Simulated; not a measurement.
## Single-point calculation of CH₆FNSi (charge −1)

- system: CH₆FNSi, charge −1, multiplicity 2
- method: r2SCAN/def2-SVP, UKS

The geometry was optimised with r2SCAN/def2-SVP.

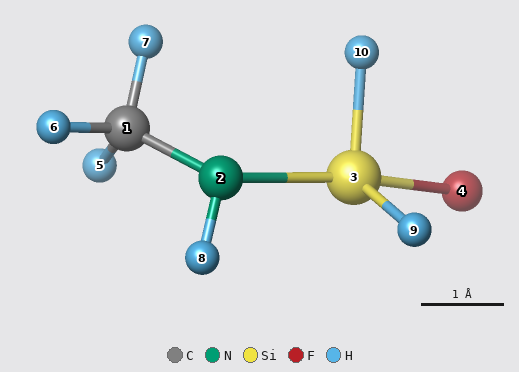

*The structure (ball-and-stick view, seen at a tilt; atoms are numbered from 1 in the order of the input).*

Bond lengths as drawn: C–H 1.11 to 1.12 Å, C–N 1.44 Å, F–Si 1.74 Å, H–N 1.02 Å, H–Si 1.53 Å and N–Si 1.90 Å.

### Input file
```yaml
crystal:
  periodic: [false, false, false]
  atoms:
    - {symbol: C, position_ang: [-0.917968, 0.952401, -0.614543]}
    - {symbol: "N", position_ang: [-0.527400, 0.174814, 0.529789]}
    - {symbol: Si, position_ang: [0.956729, -0.993370, 0.311372]}
    - {symbol: F, position_ang: [2.132567, -2.202195, -0.102274]}
    - {symbol: H, position_ang: [-1.224755, 0.372041, -1.527988]}
    - {symbol: H, position_ang: [-1.750326, 1.659246, -0.397051]}
    - {symbol: H, position_ang: [-0.061190, 1.572981, -0.944227]}
    - {symbol: H, position_ang: [-1.328627, -0.387415, 0.833865]}
    - {symbol: H, position_ang: [0.889132, -1.384750, 1.787789]}
    - {symbol: H, position_ang: [1.914738, 0.184948, 0.126368]}
basis:
  gaussian:
    orbitals: def2-SVP
total_charge: -1
magnetization:
  spin_polarized: true
  initial_magnetization: 1
hamiltonian:
  xc: {name: r2SCAN}
```

Run as:
```bash
dft run input.yaml --threads 1 --pin off --max-ram 3480MiB --events-out events.jsonl --progress --plain --runs-dir runs
```

### Log
```
Functional definition: r2SCAN
  name "r2SCAN"
  parameter k0 = 0.174
  parameter k1 = 0.065
  parameter a1 = 4.9479
  exchange = r2scan_x(k0 = k0, k1 = k1, a1 = a1)
  correlation = r2scan_c
1022 factors; their error is unknown
mean field evaluation 1: about -13206.9377 eV, gradient 2.4e1 eV
mean field evaluation 2: about -13200.0797 eV, gradient 4.4e1 eV
mean field evaluation 4: about -13209.7409 eV, gradient 2.4e0 eV
mean field evaluation 8: about -13209.7731 eV, gradient 1.0e-1 eV
mean field evaluation 16: about -13209.7057 eV, gradient 1.8e-4 eV
mean field -13209.70567078 eV, -485.4477295410 hartree, gradient 7.3e-5 eV, S^2 0.754114; 0 other end points of the search recorded, 0 dependent functions left out
reference -13209.70568209 eV, -485.4477299568 hartree; 22, 21 occupied and 68, 69 virtual orbitals, 1022 factors
Total energy: -13209.70568209 eV, -485.4477299568 hartree
```

### Key numbers

```json
{"quantity": "outcome", "value": "converged"}
{"quantity": "total energy", "value": "−485.447730 hartree"}
{"quantity": "basis functions", "value": "90"}
{"quantity": "⟨S²⟩", "value": "0.754"}
{"quantity": "SCF solution under orbital rotations", "value": "stable"}
{"quantity": "hardware", "value": "1 thread of Arm Neoverse V1, 24 GiB of memory available, shared host"}
{"quantity": "wall time", "value": "7.8 s"}
{"quantity": "peak memory", "value": "0.18 GiB"}
```
